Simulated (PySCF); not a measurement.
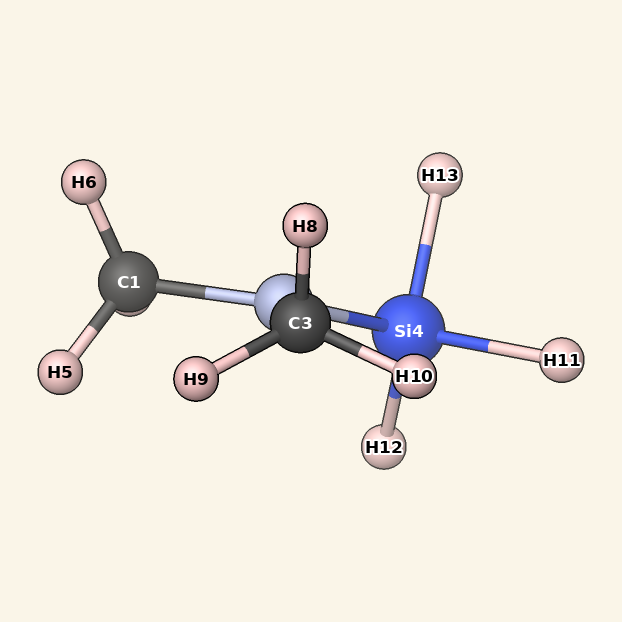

N2 lies behind C3. The molecule seen nearly along the C3–N2 bond, C3 in front. Atoms fade into the background with distance from the viewer. Geometry: a frame of a GFN2-xTB molecular-dynamics simulation, not a minimum.

### What is the torsion angle H8–C3–N2–Si4? The sign is positive where the front bond must turn clockwise to cover the back bond.

107°, anticlinal.

Cost: the PBE0/pcSseg-1 NMR shielding run behind this (13 atoms in its input) took 17 s of wall time on one thread (processor not recorded).
